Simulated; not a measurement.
## Quasiparticle gap of MoSeO (2H monolayer (Janus))

Aim: the quasiparticle gap of MoSeO (2H monolayer (Janus)), starting from LDA.

Main program and level: unnamed code; LDA, then G0W0 on it, plane waves, PAW.

### Step 1. Starting point

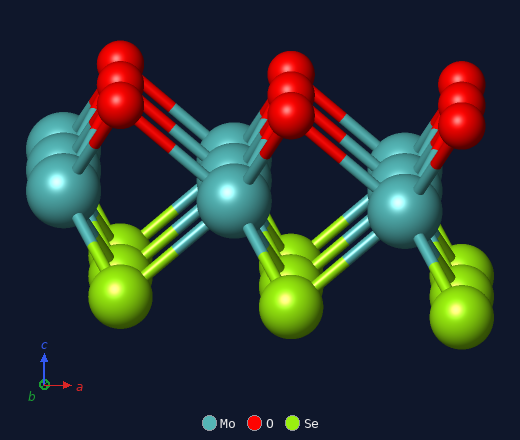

The starting structure, seen nearly edge on (molybdenum teal, oxygen red, selenium green). 3×3×1 cells are drawn.

The cell holds 3 atoms: 1 Mo, 1 O and 1 Se. Its edges and angles: a = 3.254 Å, b = 3.254 Å, c = 33.600 Å, α = 90.0°, β = 90.0°, γ = 120.0°. Vacuum lies along c.

As a file:

```cif
data_structure
_symmetry_space_group_name_H-M 'P 1'
_symmetry_Int_Tables_number 1
_cell_length_a 3.2544
_cell_length_b 3.2544
_cell_length_c 33.6000
_cell_angle_alpha 90.000
_cell_angle_beta 90.000
_cell_angle_gamma 120.000
_cell_volume 308.18
loop_
_atom_site_label
_atom_site_type_symbol
_atom_site_fract_x
_atom_site_fract_y
_atom_site_fract_z
_atom_site_occupancy
Mo1 Mo 0.33333 0.66667 0.50000 1
O2 O 0.66667 0.33333 0.54728 1
Se3 Se 0.66667 0.33333 0.45272 1
```

The start is a generated structure, not a measured one. The Coulomb interaction is cut off across the vacuum.

### Step 2. Relaxation

Gaps follow bond lengths, so the structure is brought to rest first.

This step: DFT, LDA, plane waves, PAW; PAW set soft_1.

input.yaml reads:

```yaml
crystal:
  lattice:
    - [3.254361665, 0.0, 0.0]
    - [-1.6271808325, 2.818359875, 0.0]
    - [0.0, 0.0, 33.6]
  atoms:
    - { symbol: Mo, position: [0.3333333333, 0.6666666667, 0.5] }
    - { symbol: O, position: [0.6666666667, 0.3333333333, 0.5472840324] }
    - { symbol: Se, position: [0.6666666667, 0.3333333333, 0.4527159676] }
  periodic: [true, true, false]
kpoints:
  mp_grid: { grid: [9, 9, 1] }
hamiltonian:
  xc: lda
  pseudopotentials: { kind: paw, paw: { folder: soft_1 }, xc_functional: pbe }
scf:
  occupations: { method: fermi_dirac, width: 0.02 }
relax:
  f_tol: 0.01
  max_steps: 100
  cell: {}
```

Command:

```sh
$ dft run input.yaml --threads 4 --pin off --max-ram 17510MiB --backend cpu --events-out ev --progress --plain --runs-dir out
```

Numbers of over 12 decimals in the logs are rounded to 6 here.

Log:

```text
Engine: dft, aarch64-unknown-linux-gnu
Pseudopotentials: kind: paw
Pseudopotential: Mo, paw, valence charge 14, recommended cutoff 420 eV (normal), soft_1/Mo.paw
Pseudopotential: O, paw, valence charge 6, recommended cutoff 420 eV (normal), soft_1/O.paw
Pseudopotential: Se, paw, valence charge 16, recommended cutoff 420 eV (normal), soft_1/Se.paw
Functional definition: SPW92
  exchange = slater_x
  correlation = pw_c
Crystal: 3 atoms, lattice volume = 308.178 Å³
Basis set: ecut = 420 eV, 6149 PW (Γ)
Bands: 22, of which v1, the nominal top of the filled ones, is band 18 counted from 1 (17 counted from 0)
Symmetry: 6 space group operations
Space group: P3m1 (ITA 156), of the structure as read, at distance tolerance 6.8e-5 Å
k-points: 12 of 81 (time reversal used)
Non-local potential: Mo, projectors of the file, l = 0: 3, l = 1: 2, l = 2: 2, l = 3: 1
Non-local potential: O, projectors of the file, l = 0: 2, l = 1: 2, l = 2: 1
Non-local potential: Se, projectors of the file, l = 0: 2, l = 1: 2, l = 2: 3, l = 3: 1
PAW form: soft (Blöchl's): semilocal exchange-correlation on the pseudo side does not see the compensation charge
PAW frozen core: Mo, regenerated for the run's functional, and the local potential with it (the file was generated under x = pbe(κ = 0.804, μ = 0.219515), c = pbe(β = 0.066725))
PAW frozen core: O, regenerated for the run's functional, and the local potential with it (the file was generated under x = pbe(κ = 0.804, μ = 0.219515), c = pbe(β = 0.066725))
PAW frozen core: Se, regenerated for the run's functional, and the local potential with it (the file was generated under x = pbe(κ = 0.804, μ = 0.219515), c = pbe(β = 0.066725))
PAW one-centre angular grid: Mo, 590 points (default); XC on 64 Gauss nodes
PAW one-centre angular grid: O, 110 points (default); XC on 64 Gauss nodes
PAW one-centre angular grid: Se, 590 points (default); XC on 64 Gauss nodes
Initial density: superposition of atomic densities (neutral atoms: chi_scale 0, normalization atom)
Initial wavefunctions: pseudopotential atomic-orbital guess
Functional: x = slater, c = lda
SCF iter   1: F=—  HF=-10783.677104 eV  |F-HF|=—  |Δ(HF+E_count)|=         —  Δρ=6.23e-2  dr2=2.26e1  ethr=3.10e-3  ⟨swp⟩=14.3  Hψ=2074  notcnv=0
preconditioner: auto → Resta (q_TF=auto, 1.908 Å⁻¹)  ε∞=1.9  [insulator: Δε(μ)=0.921 eV  Ē_g=9.283 eV  σ=0.020 eV  W_gap=1.00  n_scr=20 (ndim 8)  ℏωp=9.0 eV  f_vac=0.800  D(μ)=0.00/eV (n_scr^D=0)  ε∞_Penn≈1.9  vacuum switching on, ρ_ref=6.2e-3 e/Å³]
SCF iter   2: F=—  HF=-10796.302786 eV  |F-HF|=—  |Δ(HF+E_count)|=    1.26e1  Δρ=1.86e-1  dr2=2.93e2  ethr=3.10e-3  ⟨swp⟩=6.8  Hψ=1012  notcnv=0  defer=1  recentre
preconditioner: auto → LDOS  [metal: Δε(μ)=0.023 eV  Ē_g=8.178 eV  σ=0.020 eV  W_gap=0.28  n_scr=20 (ndim 8)  ℏωp=9.0 eV  f_vac=0.805  D(μ)=4.08/eV (n_scr^D=16)  β→1.0]
SCF iter   3: F=—  HF=-10781.488457 eV  |F-HF|=—  |Δ(HF+E_count)|=    1.48e1  Δρ=4.11e-2  dr2=1.17e1  ethr=3.10e-3  ⟨swp⟩=5.0  Hψ=918  notcnv=0  defer=1
SCF iter   4: F=—  HF=-10780.012622 eV  |F-HF|=—  |Δ(HF+E_count)|=    1.48e0  Δρ=1.20e-2  dr2=2.28e0  ethr=3.10e-3  ⟨swp⟩=3.9  Hψ=669  notcnv=0
SCF iter   5: F=—  HF=-10779.836693 eV  |F-HF|=—  |Δ(HF+E_count)|=   1.76e-1  Δρ=6.62e-3  dr2=1.88e-1  ethr=3.10e-3  ⟨swp⟩=2.8  Hψ=449  notcnv=0
SCF iter   6: F=—  HF=-10779.839785 eV  |F-HF|=—  |Δ(HF+E_count)|=   3.09e-3  Δρ=5.20e-3  dr2=3.39e-1  ethr=5.23e-4  ⟨swp⟩=3.1  Hψ=590  notcnv=0
SCF iter   7: F=—  HF=-10779.808864 eV  |F-HF|=—  |Δ(HF+E_count)|=   3.09e-2  Δρ=1.13e-3  dr2=1.11e-2  ethr=5.23e-4  ⟨swp⟩=2.9  Hψ=468  notcnv=0
SCF iter   8: F=—  HF=-10779.808468 eV  |F-HF|=—  |Δ(HF+E_count)|=   3.96e-4  Δρ=2.68e-4  dr2=3.72e-4  ethr=3.09e-5  ⟨swp⟩=2.9  Hψ=506  notcnv=0
SCF iter   9: F=—  HF=-10779.808502 eV  |F-HF|=—  |Δ(HF+E_count)|=   3.45e-5  Δρ=1.18e-4  dr2=2.60e-5  ethr=1.03e-6  ⟨swp⟩=3.1  Hψ=499  notcnv=0
SCF iter  10: F=—  HF=-10779.808390 eV  |F-HF|=—  |Δ(HF+E_count)|=   1.12e-4  Δρ=8.74e-5  dr2=5.72e-5  ethr=7.22e-8  ⟨swp⟩=3.0  Hψ=509  notcnv=0
SCF iter  11: F=—  HF=-10779.808386 eV  |F-HF|=—  |Δ(HF+E_count)|=   4.15e-6  Δρ=2.45e-5  dr2=5.00e-6  ethr=7.22e-8  ⟨swp⟩=1.7  Hψ=310  notcnv=0
SCF iter  12: F=-10779.808385 eV  HF=-10779.808386 eV  |F-HF|=2.55e-8  |Δ(HF+E_count)|=   2.98e-7  Δρ=3.46e-6  dr2=2.95e-8  ethr=2.78e-10  ⟨swp⟩=7.0  Hψ=1559  notcnv=0
SCF 1 converged in 12 iterations: F = -10779.808385 eV  dr2 = 2.95e-8
  greatest PAW one-centre occupation: 1.000 electrons in one spin orbital (limit 2), on the Se atom at site 2 (counted from 0), in its partial waves of l = 2
relax step   1: F+E_penalty+E_count = -10779.80838549 eV  Δ(F+E_penalty+E_count) = +0.000e0 eV  max|allowed force component| = 6.204e0 eV/Å  Δτ_max = 0.0000 Å  P = -12.069 N/m  Ω = 308.178 Å³  fix = [c, alpha, beta]  reactions: c -0.000 N/m  (12 SCF iters, dr2 threshold 1.00e-7 eV, accepted)
[... from here on, the SCF cycles and remarks between the steps are left out ...]
relax step   2: F+E_penalty+E_count = -10781.51601250 eV  Δ(F+E_penalty+E_count) = -1.708e0 eV  max|allowed force component| = 2.923e0 eV/Å  Δτ_max = 0.1974 Å  P = -14.725 N/m  Ω = 304.109 Å³  energy of the carried Pulay correction = +9.670e-4 eV  fix = [c, alpha, beta]  reactions: c -0.000 N/m  (9 SCF iters, dr2 threshold 3.00e-7 eV, accepted)
relax step   3: F+E_penalty+E_count = -10782.09725176 eV  Δ(F+E_penalty+E_count) = -5.812e-1 eV  max|allowed force component| = 1.899e0 eV/Å  Δτ_max = 0.1919 Å  P = -5.241 N/m  Ω = 285.521 Å³  energy of the carried Pulay correction = +5.554e-3 eV  fix = [c, alpha, beta]  reactions: c -0.000 N/m  (8 SCF iters, dr2 threshold 3.00e-7 eV, accepted)
relax step   4: F+E_penalty+E_count = -10782.36379319 eV  Δ(F+E_penalty+E_count) = -2.665e-1 eV  max|allowed force component| = 8.372e-1 eV/Å  Δτ_max = 0.1199 Å  P = -0.530 N/m  Ω = 263.669 Å³  energy of the carried Pulay correction = +1.133e-2 eV  fix = [c, alpha, beta]  reactions: c -0.000 N/m  (9 SCF iters, dr2 threshold 3.00e-7 eV, accepted)
relax step   5: F+E_penalty+E_count = -10782.37964848 eV  Δ(F+E_penalty+E_count) = -1.586e-2 eV  max|allowed force component| = 2.732e-1 eV/Å  Δτ_max = 0.0268 Å  P = -0.235 N/m  Ω = 264.028 Å³  energy of the carried Pulay correction = +1.123e-2 eV  fix = [c, alpha, beta]  reactions: c -0.000 N/m  (7 SCF iters, dr2 threshold 3.00e-7 eV, accepted)
relax step   6: F+E_penalty+E_count = -10782.38102119 eV  Δ(F+E_penalty+E_count) = -1.373e-3 eV  max|allowed force component| = 3.660e-2 eV/Å  Δτ_max = 0.0061 Å  P = +0.126 N/m  Ω = 263.659 Å³  energy of the carried Pulay correction = +1.133e-2 eV  fix = [c, alpha, beta]  reactions: c +0.000 N/m  (7 SCF iters, dr2 threshold 3.00e-7 eV, accepted)
relax step   7: F+E_penalty+E_count = -10782.38100846 eV  Δ(F+E_penalty+E_count) = +1.273e-5 eV  max|allowed force component| = 4.542e-3 eV/Å  Δτ_max = 0.0010 Å  P = -0.025 N/m  Ω = 263.870 Å³  energy of the carried Pulay correction = +1.127e-2 eV  fix = [c, alpha, beta]  reactions: c -0.000 N/m  (5 SCF iters, dr2 threshold 8.37e-8 eV, accepted)
relax step   8: F+E_penalty+E_count = -10782.37616133 eV  Δ(F+E_penalty+E_count) = +4.847e-3 eV  max|allowed force component| = 4.105e-3 eV/Å  Δτ_max = 0.0000 Å  P = -0.151 N/m  Ω = 263.870 Å³  fix = [c, alpha, beta]  reactions: c -0.000 N/m  stress off target by 1.51e-1 N/m on what of the cell is left free  SCF on the basis re-selected at this cell (its energy is not comparable with the rows above)  (9 SCF iters)
relax step   9: F+E_penalty+E_count = -10782.37630163 eV  Δ(F+E_penalty+E_count) = -1.403e-4 eV  max|allowed force component| = 3.473e-3 eV/Å  Δτ_max = 0.0008 Å  P = +0.014 N/m  Ω = 263.498 Å³  energy of the carried Pulay correction = +9.646e-5 eV  fix = [c, alpha, beta]  reactions: c +0.000 N/m  (6 SCF iters, dr2 threshold 3.27e-8 eV, accepted)
relax step  10: F+E_penalty+E_count = -10782.37621044 eV  Δ(F+E_penalty+E_count) = +9.119e-5 eV  max|allowed force component| = 3.544e-3 eV/Å  Δτ_max = 0.0000 Å  P = +0.012 N/m  Ω = 263.498 Å³  fix = [c, alpha, beta]  reactions: c +0.000 N/m  stress off target by 1.21e-2 N/m on what of the cell is left free  SCF on the basis re-selected at this cell (its energy is not comparable with the rows above)  (9 SCF iters)
basis re-selected at this cell: Δ(F+E_penalty+E_count) = +9.119e-5 eV, ΔP = -0.002 N/m vs the last step (what re-selecting the basis moved, of the pressure what is left beyond the Pulay correction that the steps carried, after the strain that the cell walked since its last selection, with what the two solves' SCF thresholds leave and, on support functions, any second-order correction that the steps lacked; it is no m [...]
SCF converged after 9 iterations
Free energy (F): -10782.376210 eV
Harris-Foulkes:  -10782.376210 eV  (|F-HF|=6.55e-11)
Internal energy: -10782.376210 eV  (E = F + TS)
E sigma→0 (E₀):  -10782.376210 eV
Fermi energy:    -5.070617 eV
--- Per-component energies (eV) ---
  E_band       = -1146.415547
  E_kinetic    = 703.132757
  E_local      = -108556.359330  (includes V_loc(G=0)·N_el)
  E_nonlocal   = -143.769216
  E_hartree    = 53826.015195
  E_xc         = -331.304899
  E_vxc        = -401.619106  (∫ρ·V_xc dr)
  E_paw        = -5296.105088  (= ΣΔE_a)
  E_vpaw       = -399.831479  (= ΣTr[D̂ρ^β])
  E_aug_tail   = 0.000440  (compensation charges beyond the density's cutoff)
  E_ewald      = 49013.226832
  E_core_change = 2.787097  (= ΣΔE_core)
  E_smearing   = -0.000000  (= −TS)
  E_closure    = 0.000000  (closes the sum)
  Σ components = -10782.376210   (vs F -10782.376210, Δ=0.00e0)
--- Forces (eV/Å), atoms counted from 1 ---
  atom   1  Mo     0.00000000    -0.00000000     0.00455532
  atom   2  O      0.00000000    -0.00000000    -0.00251529
  atom   3  Se     0.00000000    -0.00000000     0.00104620
  max |Σ_I F_I| component: 3.09e-3 eV/Å
--- 2D stress c σ (N/m, compression-positive) ---
        0.012103      -0.000000      -0.000000
       -0.000000       0.012103      -0.000000
       -0.000000      -0.000000       0.000000
  P = ½ c Tr σ = 0.0121 N/m
--- Relaxed structure (8 steps of the walk, 8 accepted, 2 SCFs on fresh bases) ---
  F+E_penalty+E_count = -10782.37621044 eV   max|allowed force component| = 3.544e-3 eV/Å   (the final SCF, on the basis selected at the relaxed cell)
  cell:  # Å, volume = 263.4978 Å³
    - [3.009217, -1.8144327255184553e-17, 0]
    - [-1.504609, 2.606059, 0]
    - [0, 0, 33.6]
  atoms:
    - { symbol: Mo, position: [0.333333, 0.666667, 0.506598] }
    - { symbol: O, position: [0.666667, 0.333333, 0.539064] }
    - { symbol: Se, position: [0.666667, 0.333333, 0.454338] }
```

The job ended after 21 s (4 threads of Arm Neoverse V1, shared host; peak memory 0.55 GiB).

The steps of the relaxation:

| step | energy less that of the first step (eV) | largest force component (eV/Å) | volume (Å³) |
| --- | --- | --- | --- |
| 1 | 0.0000 | 6.2045 | 308.18 |
| 2 | -1.7076 | 2.9231 | 304.11 |
| 3 | -2.2889 | 1.8991 | 285.52 |
| 4 | -2.5554 | 0.8372 | 263.67 |
| 5 | -2.5713 | 0.2732 | 264.03 |
| 6 | -2.5726 | 0.0366 | 263.66 |
| 7 | -2.5726 | 0.0045 | 263.87 |
| 8* | -2.5678 | 0.0041 | 263.87 |
| 9 | -2.5679 | 0.0035 | 263.50 |
| 10* | -2.5678 | 0.0035 | 263.50 |

Relaxation steps marked * repeat the geometry before them on a plane-wave basis chosen anew for their cell, so energy and pressure can jump there.

The run keeps the 6 symmetry operations that it works with, so distortions that break them were not tested.

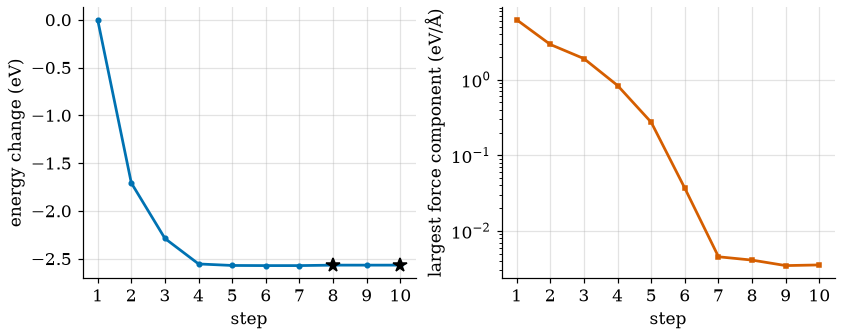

Energy and largest force along the relaxation. Stars mark steps on a basis chosen anew.

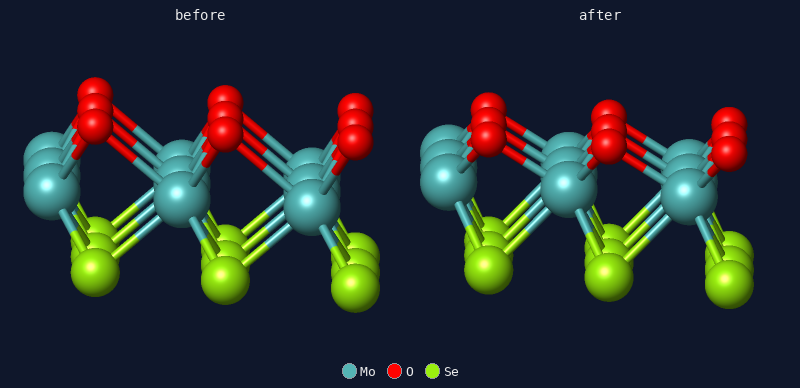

Before and after, at one scale.

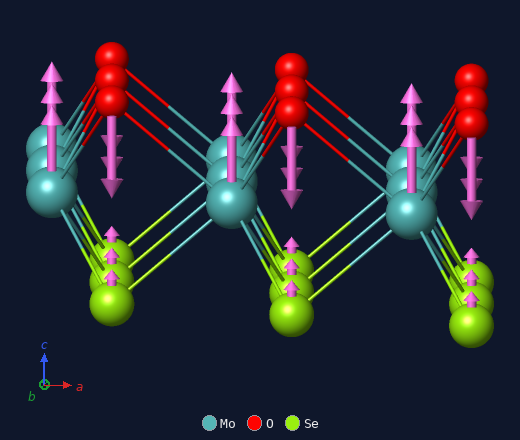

Displacements in the relaxation, exaggerated, measured against the changing cell; the longest in the cell stands for 0.28 Å. 3×3×1 cells are drawn.

| cell as run | before | after | change |
| --- | --- | --- | --- |
| a (Å) | 3.254 | 3.009 | -7.5 % |
| b (Å) | 3.254 | 3.009 | -7.5 % |

The atoms that moved most (Å, along periodic axes as changes of fractional coordinates times the final cell, across vacuum about the mean position):

| atom | dx | dy | dz | length |
| --- | --- | --- | --- | --- |
| O2 | 0.000 | 0.000 | -0.276 | 0.276 |
| Mo1 | 0.000 | 0.000 | 0.222 | 0.222 |
| Se3 | 0.000 | 0.000 | 0.055 | 0.055 |

The relaxed structure:

```
Mo O Se
1.0
     3.00922    0.00000    0.00000
    -1.50461    2.60606    0.00000
     0.00000    0.00000   33.60000
Mo O Se
1 1 1
Cartesian
  0.0000 1.7374 17.0217
  1.5046 0.8687 18.1125
  1.5046 0.8687 15.2658
```

### Step 3. Bands along the symmetry lines

The cheap functional maps the bands first; the places of the edges decide which points the dearer methods must see.

The cell differs from the one that the last finished run ended in (c 33.600 → 28.900 Å).

input.yaml reads:

```yaml
crystal:
  lattice:
    - [3.0092173086, 0.0, 0.0]
    - [-1.5046086543, 2.6060586348, 0.0]
    - [0.0, 0.0, 28.9]
  atoms:
    - { symbol: Mo, position: [0.3333333333, 0.6666666667, 0.5115069025] }
    - { symbol: O, position: [0.6666666667, 0.3333333333, 0.5492521945] }
    - { symbol: Se, position: [0.6666666667, 0.3333333333, 0.4507478055] }
  periodic: [true, true, false]
kpoints:
  mp_grid: { grid: [9, 9, 1] }
  band_path:
    path:
      - [0, 0, 0]
      - [0.5, 0, 0]
      - [0.3333333333333, 0.3333333333333, 0]
      - [0, 0, 0]
    npoints: 10
hamiltonian:
  xc: lda
  pseudopotentials: { kind: paw, paw: { folder: soft_1 }, xc_functional: pbe }
scf:
  occupations: { method: fermi_dirac, width: 0.02 }
  n_extra_bands: 5
output:
  eigenvalues: true
  forces: true
  stress: true
  write_density: true
  write_potential: true
  elf: true
  volumetric_format: npy
```

Log:

```text
[...]
Crystal: 3 atoms, lattice volume = 226.639 Å³
Basis set: ecut = 420 eV, 4309 PW (Γ)
Bands: 23, of which v1, the nominal top of the filled ones, is band 18 counted from 1 (17 counted from 0)
Symmetry: 6 space group operations
[...]
k-points: 12 of 81 (time reversal used)
[...]
SCF iter   1: F=—  HF=-10785.306806 eV  |F-HF|=—  |Δ(HF+E_count)|=         —  Δρ=6.52e-2  dr2=1.19e1  ethr=3.10e-3  ⟨swp⟩=15.2  Hψ=2398  notcnv=0
[...]
SCF iter  11: F=-10782.376131 eV  HF=-10782.376131 eV  |F-HF|=1.80e-9  |Δ(HF+E_count)|=   1.96e-8  Δρ=1.47e-6  dr2=3.04e-9  ethr=2.78e-10  ⟨swp⟩=27.2  Hψ=3268  notcnv=0
SCF 1 converged in 11 iterations: F = -10782.376131 eV  dr2 = 3.04e-9
[...]
NSCF: frozen V_eff on 31 k-points
WARN: The output density's exchange-correlation potential varies sharply where the density is thin. Do not read a vacuum level from v_tot or v_xc, or from such a field of the output density. On a cell that repeats whose density bears no net charge and no dipole along the vacuum's axis use v_es (v_loc + v_h of the components); under efield.dipole_correction with no amplitude use v_es + v_field, which holds any externa [...]
SCF converged after 11 iterations
Free energy (F): -10782.376131 eV
[...]
Internal energy: -10782.376131 eV  (E = F + TS)
E sigma→0 (E₀):  -10782.376131 eV
Fermi energy:    -5.070592 eV
[...]
--- Forces (eV/Å), atoms counted from 1 ---
  atom   1  Mo    -0.00000000     0.00000000     0.00493958
  atom   2  O     -0.00000000     0.00000000    -0.00543695
  atom   3  Se    -0.00000000     0.00000000     0.00029546
  max |Σ_I F_I| component: 2.02e-4 eV/Å
--- 2D stress c σ (N/m, compression-positive) ---
        0.012216       0.000000       0.000000
        0.000000       0.012216       0.000000
        0.000000       0.000000       0.000000
  P = ½ c Tr σ = 0.0122 N/m
--- Band table (eV; the first three rows and the last of 12) ---
  k-point 0: bands = [... 14 lower, -9.4568, -7.2319, -7.2319, -5.5031, -3.3500, -3.3500, -2.3776, -2.3776, ... 1 higher]
  k-point 1: bands = [... 14 lower, -9.3199, -7.6850, -7.3914, -5.7140, -3.5009, -3.2540, -3.0739, -2.4089, ... 1 higher]
  k-point 2: bands = [... 14 lower, -9.5019, -8.5375, -7.5744, -6.4190, -4.1761, -3.4183, -2.9099, -2.0931, ... 1 higher]
  k-point 11: bands = [... 14 lower, -10.4622, -9.7116, -8.5991, -6.7445, -4.6242, -3.1801, -2.2434, -1.7553, ... 1 higher]
```

It took 5.1 s on 4 threads; peak memory 0.5 GiB; 19 s of CPU time.

This step gave:

* filled bands: 18
* gap: 0.8790 eV
* valence top at: Γ
* conduction bottom at: K
* least direct gap: 2.116 eV
* cell height: 28.9 Å
* thickness between outer atoms: 2.847 Å
* ionisation potential (top face): 6.658 eV
* electron affinity (top face): 5.779 eV

The gap is indirect, with the least direct gap 1.24 eV higher.

Electronic bands along the path, in eV, zero at the top of the highest nominally filled band:

| point | band 15 | band 16 | band 17 | band 18 | band 19 | band 20 | band 21 | band 22 |
| --- | --- | --- | --- | --- | --- | --- | --- | --- |
| Γ | -3.95 | -1.73 | -1.73 | 0.00 | 2.15 | 2.15 | 3.13 | 3.13 |
| M | -4.98 | -3.05 | -1.79 | -1.17 | 1.42 | 2.02 | 2.97 | 3.93 |
| K | -4.96 | -4.21 | -3.10 | -1.24 | 0.88 | 2.32 | 3.26 | 3.75 |
| Γ | -3.95 | -1.73 | -1.73 | 0.00 | 2.15 | 2.15 | 3.13 | 3.13 |

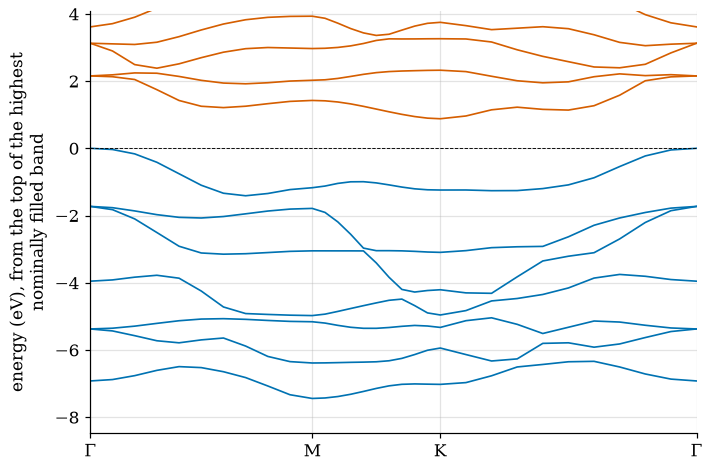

Electronic bands along the path; lines of filled and empty bands in two colours.

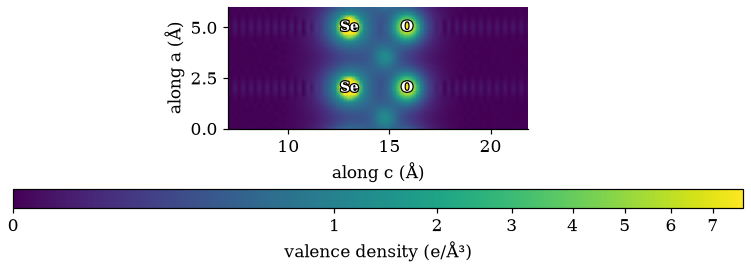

Valence density in the ca plane at fractional y = 0.333, with atoms of O and Se within 0.2 Å of it. It is the smooth field of the valence electrons, not physical close to the nuclei. The colour scale is stretched toward low values. The far vacuum is left out of the map.

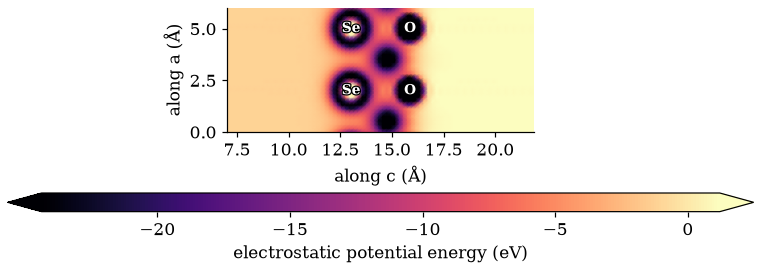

Electrostatic potential energy in the ca plane at fractional y = 0.333, with atoms of O and Se within 0.2 Å of it. With pseudopotentials it is smooth inside the atoms' cores, unlike the true potential. The far vacuum is left out of the map.

(Continued in part 2 of 2.)

[Paths, hosts, dates, memory and timing lines, banners, echoed tables and standing remarks are left out of the program output.]

[Logs are printed without paths, hosts, clocks, repeated set-up lines and the standing remarks that a program may print on its own settings, such as how far it seeks lower states.]

[Runs of the session that timed out or met a known fault of the program may be left out.]

[Cells called generated may have been cut or substituted from an entry of the Crystallography Open Database or the Materials Project.]

[Hosts, paths, dates, database ids (printed as entryN), source tags and the programs' standing remarks are cut or masked in the printed files.]
